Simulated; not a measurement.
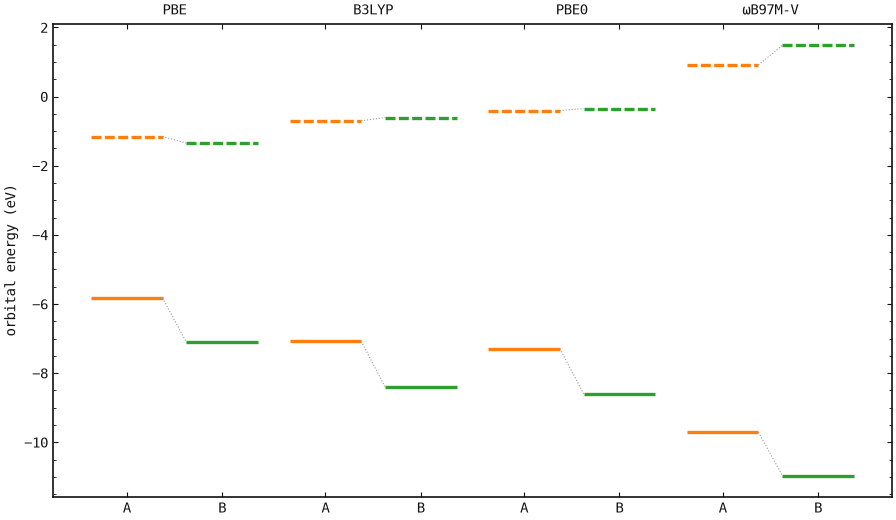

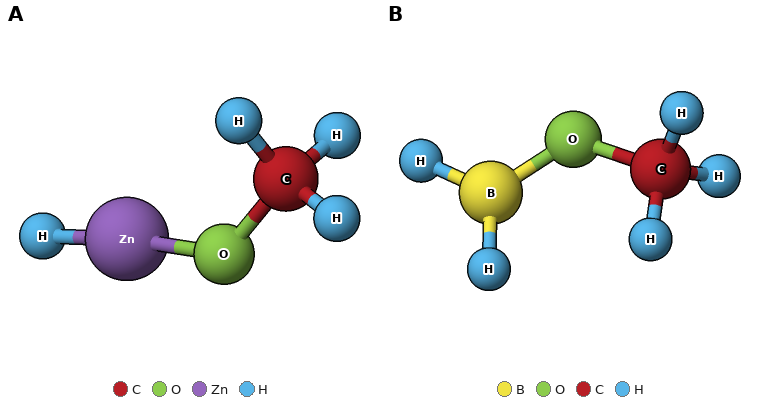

One change: A, CH₄OZn (SMILES C[O][ZnH]), becomes B, CH₅BO (SMILES BOC). ZnH on O is replaced by BH₂. HOMO (solid) and LUMO (dashed) computed in def2-TZVPP at PBE0-D4/def2-TZVP geometries, both minima by their frequencies, gas phase. Empty levels above zero depend strongly on the basis.

**What does the change do to HOMO and LUMO?**

PBE: the HOMO falls by 1.28 eV, the LUMO falls by 0.19 eV, and the separation goes from 4.67 to 5.76 eV. B3LYP: the HOMO falls by 1.32 eV, the LUMO rises by 0.09 eV, and the separation goes from 6.38 to 7.79 eV. PBE0: the HOMO falls by 1.31 eV, the LUMO rises by 0.06 eV, and the separation goes from 6.89 to 8.25 eV. ωB97M-V: the HOMO falls by 1.25 eV, the LUMO rises by 0.57 eV, and the separation goes from 10.63 to 12.45 eV.

**Do the functionals agree on the effect?**

Not on every direction; the HOMO shift lies between −1.32 and −1.25 eV and the LUMO shift between −0.19 and 0.57 eV, while the separations themselves differ by up to 6.7 eV between functionals.
